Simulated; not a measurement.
```xyz
16

C     0.8695    1.1432    0.4470
C     0.5285   -0.3151    0.6954
C     1.5727   -1.2401    0.0911
N    -0.7972   -0.6118    0.1628
Hf   -2.1401    0.4615   -0.8434
Cl   -2.8343    2.2800    0.4702
Cl   -1.1799    1.2456   -2.8380
Cl   -3.8934   -1.0272   -1.2567
H     0.1351    1.8096    0.9078
H     0.9163    1.3539   -0.6266
H     1.8453    1.3865    0.8707
H     0.5073   -0.4778    1.7820
H     2.5575   -1.0469    0.5235
H     1.3254   -2.2887    0.2758
H     1.6324   -1.0895   -0.9899
H    -1.0450   -1.5833    0.3284
```

Geometry: PBE0-D4/def2-TZVP; core potentials replace the inner electrons of Hf.

Computed with an electronic-structure code, RKS PBE0-D4/def2-TZVPP.

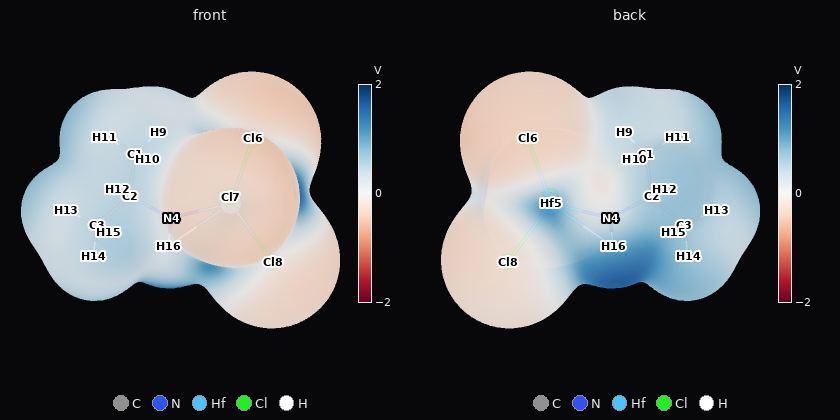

C$_{3}$H$_{8}$Cl$_{3}$HfN. The molecular electrostatic potential painted on the density surface at 0.001 e/bohr³, seen from the front and from behind; the colour scale runs from red (negative) to blue (positive).

**Where is the surface potential most negative and most positive?**

The most negative region (about −0.4 V) lies over Cl6 and Cl7, the most positive (about +1.6 V) over Hf5 and H16.

Cost: the PBE0-D4/def2-TZVPP single point behind this (16 atoms in its input) needed 10 s (wall time) on one NVIDIA H100 GPU, with 5 threads of AMD EPYC 7R13. The host and GPU were shared with other jobs. The program was a development build.
